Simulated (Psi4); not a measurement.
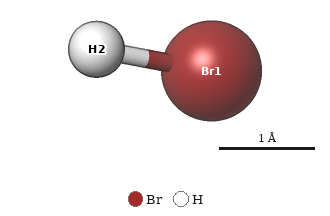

**Figure 1.** The structure as given in the input (ball-and-stick view, seen at a tilt; atoms are numbered from 1 in the order of the input). Bond lengths as drawn: Br–H 1.40 Å.

## Energy and gradient calculation, with input and output: HBr

System: HBr.
Method: PBE0/6-311G**, RKS (Psi4 1.11).

The geometry comes from this level: GFN2-xTB.

**Input file (job.py)**
```python
import psi4

psi4.set_memory('1600 MB')
psi4.set_num_threads(1)
psi4.set_output_file('brh.out', False)

with open('brh.xyz') as f:
    atoms = ''.join(f.readlines()[2:])
mol = psi4.geometry('0 1\n' + atoms + 'symmetry c1\nno_reorient\nno_com')

psi4.set_options(dict(puream=True, e_convergence=1e-09, d_convergence=1e-08, scf_type='pk', dft_radial_points=99, dft_spherical_points=590))

result, w = psi4.gradient("pbe0/6-311G**", return_wfn=True)
psi4.oeprop(w, "QUADRUPOLE", "MULLIKEN_CHARGES", "WIBERG_LOWDIN_INDICES")
print('gradient / Eh bohr^-1')
print(result.np.round(6))
print(f'energy = {w.energy():.10f} Eh')
```

**File brh.xyz**
```
2
BrH
Br    -0.594900     0.214950    -0.300840
H      0.594900    -0.214950     0.300840
```

Machine: 1 thread of Intel Xeon (Granite Rapids), 12 GiB of memory available, shared host.

Launched with:
```bash
python job.py
```

**What the program printed**
```
Psi4 1.11 release

gradient() will perform analytic gradient computation.

   => Loading Basis Set <=

    Name: 6-311G**
    Role: ORBITAL
    Keyword: BASIS

         ---------------------------------------------------------
                                   SCF
                              RKS Reference
                        1 Threads,   1525 MiB Core
         ---------------------------------------------------------

  ==> Geometry <==

    Molecular point group: c1
    Full point group: C_inf_v

    Geometry (in Angstrom), charge = 0, multiplicity = 1:

       Center              X                  Y                   Z               Mass
    ------------   -----------------  -----------------  -----------------  -----------------
         BR          -0.594900000000     0.214950000000    -0.300840000000    78.918337600000
         H            0.594900000000    -0.214950000000     0.300840000000     1.007825032230

  Running in c1 symmetry.

  Rotational constants: A = ************  B =      0.42990  C =      0.42990 [cm^-1]
  Rotational constants: A = ************  B =  12888.07655  C =  12888.07655 [MHz]
  Nuclear repulsion =   13.221146466516117

  Charge       = 0
  Multiplicity = 1
  Electrons    = 36
  Nalpha       = 18
  Nbeta        = 18

  ==> Algorithm <==

  SCF Algorithm Type is PK.
  DIIS enabled.
  MOM disabled.
  Fractional occupation disabled.
  Guess Type is SAD.
  Energy threshold   = 1.00e-09
  Density threshold  = 1.00e-08
  Integral threshold = 1.00e-12

  ==> Primary Basis <==

  Basis Set: 6-311G**
    Blend: 6-311G**
    Number of shells: 22
    Number of basis functions: 50
    Number of Cartesian functions: 53
    Spherical Harmonics?: true
    Max angular momentum: 2

  ==> DFT Potential <==

   => LibXC <=

    Version 7.1.2

   => Composite Functional: PBE0 <=

    PBE0 Hyb-GGA Exchange-Correlation Functional

    Deriv               =              1
    GGA                 =           TRUE
    Meta                =          FALSE

    Exchange Hybrid     =           TRUE
    MP2 Hybrid          =          FALSE

   => Exchange Functionals <=

    0.7500   Perdew, Burke & Ernzerhof

   => Exact (HF) Exchange <=

    0.2500               HF

   => Correlation Functionals <=

    1.0000   Perdew, Burke & Ernzerhof

   => LibXC Density Thresholds  <==

    XC_HYB_GGA_XC_PBEH:  1.00E-15

   => Molecular Quadrature <=

    Radial Scheme          =       TREUTLER
    Pruning Scheme         =           NONE
    Nuclear Scheme         =       TREUTLER

    Blocking Scheme        =         OCTREE
    BS radius alpha        =              1
    Pruning alpha          =              1
    Radial Points          =             99
    Spherical Points       =            590
    Total Points           =         108605
    Total Blocks           =            849
    Max Points             =            256
    Max Functions          =             50
    Weights Tolerance      =       1.00E-15

  ==> Integral Setup <==

  Using in-core PK algorithm.
   Calculation information:
      Number of atoms:                   2
      Number of AO shells:              22
      Number of primitives:             40
      Number of atomic orbitals:        53
      Number of basis functions:        50

      Integral cutoff                 1.00e-12
      Number of threads:                 1

  Performing in-core PK
  Using 1626900 doubles for integral storage.
  We computed 32131 shell quartets total.
  Whereas there are 32131 unique shell quartets.

  ==> DiskJK: Disk-Based J/K Matrices <==

    J tasked:                  Yes
    K tasked:                  Yes
    wK tasked:                  No
    Memory [MiB]:             1022
    Schwarz Cutoff:          1E-12

  Cached 100.0% of DFT collocation blocks in 0.119 [GiB].

  Minimum eigenvalue in the overlap matrix is 1.0711020121E-02.
  Reciprocal condition number of the overlap matrix is 2.6579849972E-03.
    Using symmetric orthogonalization.

  ==> Pre-Iterations <==

  SCF Guess: Superposition of Atomic Densities via on-the-fly atomic UHF (no occupation information).

   -------------------------
    Irrep   Nso     Nmo
   -------------------------
     A         50      50
   -------------------------
    Total      50      50
   -------------------------

  ==> Iterations <==

                        Total Energy        Delta E     RMS |[F,P]|

   @RKS iter SAD: -2572.84649686326611   -2.57285e+03   0.00000e+00
   @RKS iter   1: -2573.97233954001831   -1.12584e+00   4.32454e-02 ADIIS/DIIS
   @RKS iter   2: -2573.92465056664923    4.76890e-02   4.51280e-02 ADIIS/DIIS
   @RKS iter   3: -2574.41949298473901   -4.94842e-01   5.11479e-04 ADIIS/DIIS
   @RKS iter   4: -2574.41954533527860   -5.23505e-05   3.73284e-04 ADIIS/DIIS
   @RKS iter   5: -2574.41973866867056   -1.93333e-04   2.62356e-05 DIIS
   @RKS iter   6: -2574.41973947137467   -8.02704e-07   7.73014e-06 DIIS
   @RKS iter   7: -2574.41973953031311   -5.89384e-08   2.23118e-07 DIIS
   @RKS iter   8: -2574.41973953034085   -2.77396e-11   9.51830e-09 DIIS
  Energy and wave function converged.

  ==> Post-Iterations <==

   Electrons on quadrature grid:
      Ntotal   =   36.0000000334 ; deviation = 3.335e-08

    Orbital Energies [Eh]
    ---------------------

    Doubly Occupied:

       1A   -483.247646     2A    -62.648866     3A    -56.427001
       4A    -56.423460     5A    -56.423460     6A     -8.784600
       7A     -6.597150     8A     -6.584667     9A     -6.584667
      10A     -2.679692    11A     -2.675592    12A     -2.675592
      13A     -2.665605    14A     -2.665605    15A     -0.818948
      16A     -0.462855    17A     -0.320813    18A     -0.320813

    Virtual:

      19A     -0.003689    20A      0.185702    21A      0.300471
      22A      0.300471    23A      0.303202    24A      0.502641
      25A      0.558429    26A      0.558429    27A      0.623122
      28A      0.623122    29A      0.846696    30A      1.420666
      31A      1.420666    32A      1.891128    33A      1.895116
      34A      1.895116    35A      1.963402    36A      2.365795
      37A      4.171693    38A      4.171693    39A      4.209010
      40A      4.209010    41A      4.350068    42A      6.531425
      43A      7.486290    44A      7.486290    45A      7.529481
      46A     47.903808    47A    289.971231    48A    289.971231
      49A    290.036104    50A   1021.070498

    Final Occupation by Irrep:
              A
    DOCC [    18 ]
    NA   [    18 ]
    NB   [    18 ]

  @RKS Final Energy: -2574.41973953034085

   => Energetics <=

    Nuclear Repulsion Energy =             13.2211464665161174
    One-Electron Energy =               -3609.1629902456861601
    Two-Electron Energy =                1090.4335710592299620
    DFT Exchange-Correlation Energy =     -68.9114668104007961
    Empirical Dispersion Energy =           0.0000000000000000
    VV10 Nonlocal Energy =                  0.0000000000000000
    Total Energy =                      -2574.4197395303408484

Computation Completed

Properties will be evaluated at   0.000000,   0.000000,   0.000000 [a0]

Properties computed using the SCF density matrix

 Multipole Moments:

 ------------------------------------------------------------------------------------
     Multipole            Electronic (a.u.)      Nuclear  (a.u.)        Total (a.u.)
 ------------------------------------------------------------------------------------

 L = 1.  Multiply by 2.5417464519 to convert [e a0] to [Debye]
 Dipole X            :         38.5959718          -38.2227344            0.3732373
 Dipole Y            :        -13.9455440           13.8106854           -0.1348586
 Dipole Z            :         19.5179226          -19.3291771            0.1887455
 Magnitude           :                                                    0.4394517

 ------------------------------------------------------------------------------------

	total time  =          2 seconds =       0.03 minutes

         ------------------------------------------------------------
                                   SCF GRAD
         ------------------------------------------------------------

  ==> Geometry <==

    Molecular point group: c1
    Full point group: C_inf_v

    Geometry (in Angstrom), charge = 0, multiplicity = 1:

       Center              X                  Y                   Z               Mass
    ------------   -----------------  -----------------  -----------------  -----------------
         BR          -0.594900000000     0.214950000000    -0.300840000000    78.918337600000
         H            0.594900000000    -0.214950000000     0.300840000000     1.007825032230

  Nuclear repulsion =   13.221146466516117

  ==> Basis Set <==

  Basis Set: 6-311G**
    Blend: 6-311G**
    Number of shells: 22
    Number of basis functions: 50
    Number of Cartesian functions: 53
    Spherical Harmonics?: true
    Max angular momentum: 2

  ==> DirectJKGrad: Integral-Direct SCF Gradients <==

    Gradient:                    1
    J tasked:                  Yes
    K tasked:                  Yes
    wK tasked:                  No
    Integrals threads:           1
    Schwarz Cutoff:          1E-12

  ==> DFT Potential <==

   => LibXC <=

    Version 7.1.2

   => Composite Functional: PBE0 <=

    PBE0 Hyb-GGA Exchange-Correlation Functional

    Deriv               =              1
    GGA                 =           TRUE
    Meta                =          FALSE

    Exchange Hybrid     =           TRUE
    MP2 Hybrid          =          FALSE

   => Exchange Functionals <=

    0.7500   Perdew, Burke & Ernzerhof

   => Exact (HF) Exchange <=

    0.2500               HF

   => Correlation Functionals <=

    1.0000   Perdew, Burke & Ernzerhof

   => LibXC Density Thresholds  <==

    XC_HYB_GGA_XC_PBEH:  1.00E-15

   => Molecular Quadrature <=

    Radial Scheme          =       TREUTLER
    Pruning Scheme         =           NONE
    Nuclear Scheme         =       TREUTLER

    Blocking Scheme        =         OCTREE
    BS radius alpha        =              1
    Pruning alpha          =              1
    Radial Points          =             99
    Spherical Points       =            590
    Total Points           =         108605
    Total Blocks           =            849
    Max Points             =            256
    Max Functions          =             50
    Weights Tolerance      =       1.00E-15

  -Total Gradient:
     Atom            X                  Y                   Z
    ------   -----------------  -----------------  -----------------
       1        0.009526057599    -0.003441966842     0.004817312432
       2       -0.009526490547     0.003442123286    -0.004817531377

	total time  =          0 seconds =       0.00 minutes

Properties will be evaluated at   0.000000,   0.000000,   0.000000 [a0]
OEProp: No title given, name of density matrix used for the following properties is 'SCF density'

 Multipole Moments:

 ------------------------------------------------------------------------------------
     Multipole            Electronic (a.u.)      Nuclear  (a.u.)        Total (a.u.)
 ------------------------------------------------------------------------------------

 L = 1.  Multiply by 2.5417464519 to convert [e a0] to [Debye]
 Dipole X            :         38.5959718          -38.2227344            0.3732373
 Dipole Y            :        -13.9455440           13.8106854           -0.1348586
 Dipole Z            :         19.5179226          -19.3291771            0.1887455
 Magnitude           :                                                    0.4394517

 L = 2.  Multiply by 1.3450342976 to convert [e a0^2] to [Debye ang]
 Quadrupole XX       :        -58.7756561           45.4975670          -13.2780891
 Quadrupole XY       :         15.9038371          -16.4392369           -0.5353997
 Quadrupole XZ       :        -22.2587130           23.0080485            0.7493355
 Quadrupole YY       :        -20.5062664            5.9398453          -14.5664211
 Quadrupole YZ       :          8.0425456           -8.3132964           -0.2707508
 Quadrupole ZZ       :        -26.0160688           11.6351342          -14.3809346
 Traceless XX        :        -23.6763257           24.4733848            0.7970591
 Traceless YY        :         14.5930640          -15.0843368           -0.4912728
 Traceless ZZ        :          9.0832617           -9.3890480           -0.3057863

 ------------------------------------------------------------------------------------
  Mulliken Charges: (a.u.)
   Center  Symbol    Alpha    Beta     Spin     Total
       1    BR    17.56601 17.56601  0.00000 -0.13203
       2     H     0.43399  0.43399  0.00000  0.13203

   Total alpha = 18.00000, Total beta = 18.00000, Total charge =  0.00000

  Wiberg Bond Indices using Orthogonal Lowdin Orbitals:

  Irrep: 1 Size: 2 x 2

                 1                   2

    1     0.00000000000000     1.17045314503765
    2     1.17045314503765     0.00000000000000

  Atomic Valences:

 #  #
 Irrep: 1
      1:    1.170453145037645
      2:    1.170453145037645
```

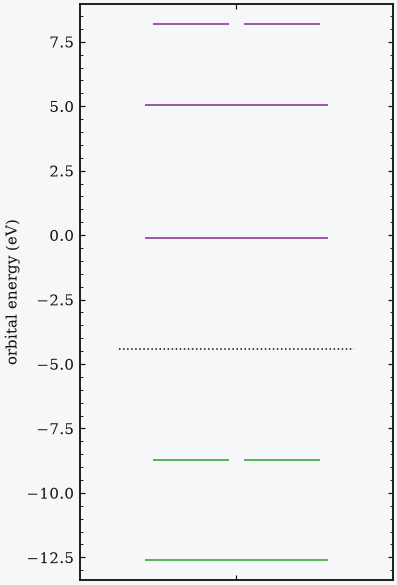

**Figure 2.** Orbital energies near the frontier; the dotted line parts filled from empty levels, and levels within 0.02 eV of each other stand side by side. Highest filled −8.73 eV, lowest empty −0.10 eV, 8.63 eV apart.

**Results in brief**

```json
{"quantity": "outcome", "value": "converged"}
{"quantity": "total energy", "value": "−2574.419740 hartree"}
{"quantity": "basis functions", "value": "50"}
{"quantity": "largest force", "value": "0.577 eV/Å"}
{"quantity": "HOMO", "value": "−8.73 eV"}
{"quantity": "LUMO", "value": "−0.10 eV"}
{"quantity": "dipole moment", "value": "1.12 D"}
{"quantity": "wall time", "value": "2.9 s"}
{"quantity": "peak memory", "value": "0.35 GiB"}
```
